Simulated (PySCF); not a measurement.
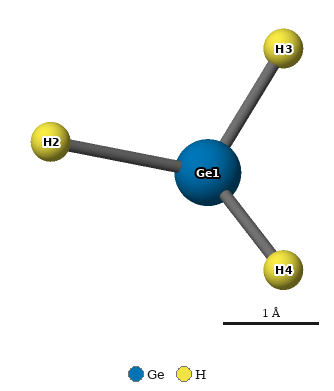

Fig. 1: The structure as given in the input (ball-and-stick view, seen at a tilt; atoms are numbered from 1 in the order of the input). Sticks mark near contacts.

# Single-point calculation of GeH3

The run: single-point calculation of GeH3, multiplicity 2, SMILES [GeH3]. Method and program: RPA/STO-6G, UHF (PySCF 2.14.0).

A bond length was changed on purpose from its optimised value.

**Input (calc.py)**
```python
from pyscf import gto, scf
from pyscf.gw.urpa import URPA

molecule = gto.Mole()
molecule.atom = [
    ('Ge', (0.046524, -0.172999, -0.502934)),
    ('H', (1.055000, 0.109600, 1.018300)),
    ('H', (-1.050876, -1.222999, -0.253634)),
    ('H', (-0.554876, 1.145101, -1.022334)),
]
molecule.max_memory = 1860
molecule.basis = 'sto-6g'
molecule.spin = 1
molecule.verbose = 3
molecule.build()

calc0 = scf.UHF(molecule)
calc0.conv_tol = 1e-10
calc0.kernel()
if not calc0.converged:
    calc0 = calc0.newton().run(calc0.mo_coeff, calc0.mo_occ)

rpa = URPA(calc0, frozen=9)
rpa.kernel()
e_exx = calc0.e_tot
etot = e_exx + rpa.e_corr
print('E = %.10f Eh' % etot)
```

Machine: 1 thread of Arm Neoverse V2, 24 GiB of memory available, shared host.

Launch command:
```bash
OMP_NUM_THREADS=1 python calc.py
```

**Log**
```
WARN: HOMO -0.302317922286457 >= LUMO -0.302317922286457

converged SCF energy = -2065.93084635688  <S^2> = 0.75501791  2S+1 = 2.0050116

WARN: Even tempered Gaussians are generated as DF auxbasis for  Ge H

E(URPA) = -2065.9920179575  E_corr = -0.0611048494951471  E_hf = -2065.930913108
E = -2065.9919512064 Eh
```

**Key numbers**

| quantity | value |
| --- | --- |
| outcome | converged |
| total energy | −2065.991951 hartree |
| SCF energy | −2065.930846 hartree |
| correlation energy | −0.061105 hartree |
| basis functions | 21 |
| ⟨S²⟩ | 0.755 |
| wall time | 0.94 s |
| peak memory | 0.12 GiB |
